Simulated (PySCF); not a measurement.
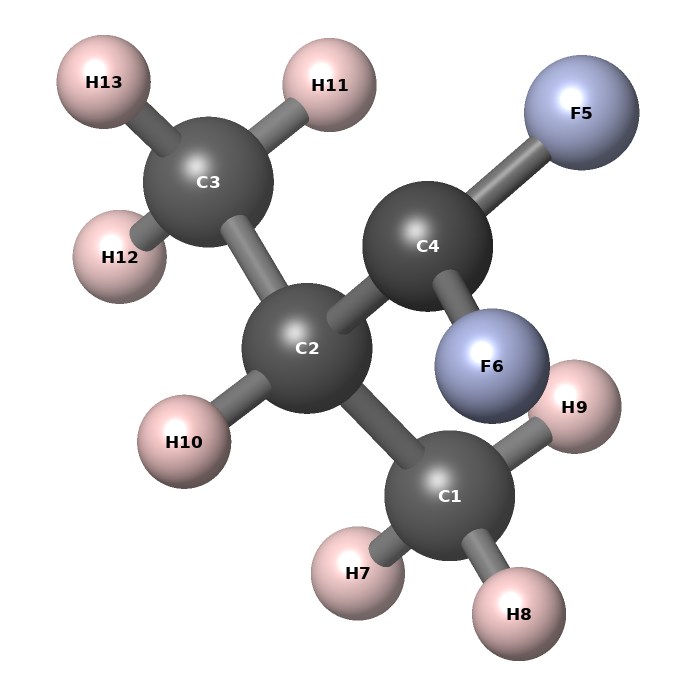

The species is neutral and a spin doublet. The computed structure is the end point of a GFN2-xTB optimisation. No frequency run is at hand to confirm it as a minimum. Properties computed with UKS B3LYP, pcH-1 on C F H, non-relativistic (PySCF 2.14.0).

Give the isotropic hyperfine couplings (Fermi-contact term alone) of C1, C2, C3, C4, F5, F6, H7, H8, H9, H10, H11, H12, H13.

```json
{"atom": "C1", "isotope": "13C", "a_iso (MHz)": "39.8"}
{"atom": "C2", "isotope": "13C", "a_iso (MHz)": "21.1"}
{"atom": "C3", "isotope": "13C", "a_iso (MHz)": "12.1"}
{"atom": "C4", "isotope": "13C", "a_iso (MHz)": "360.2"}
{"atom": "F5", "isotope": "19F", "a_iso (MHz)": "238.2"}
{"atom": "F6", "isotope": "19F", "a_iso (MHz)": "232.3"}
{"atom": "H7", "isotope": "1H", "a_iso (MHz)": "14.8"}
{"atom": "H8", "isotope": "1H", "a_iso (MHz)": "−3.1"}
{"atom": "H9", "isotope": "1H", "a_iso (MHz)": "−3.7"}
{"atom": "H10", "isotope": "1H", "a_iso (MHz)": "10.1"}
{"atom": "H11", "isotope": "1H", "a_iso (MHz)": "−1.0"}
{"atom": "H12", "isotope": "1H", "a_iso (MHz)": "−1.4"}
{"atom": "H13", "isotope": "1H", "a_iso (MHz)": "−1.3"}
```

Run time: the PySCF run behind this (13 atoms in its input) needed 36 s of wall time on one thread of Arm Neoverse V1, with a peak memory of 0.86 GiB. The host was shared with other jobs.
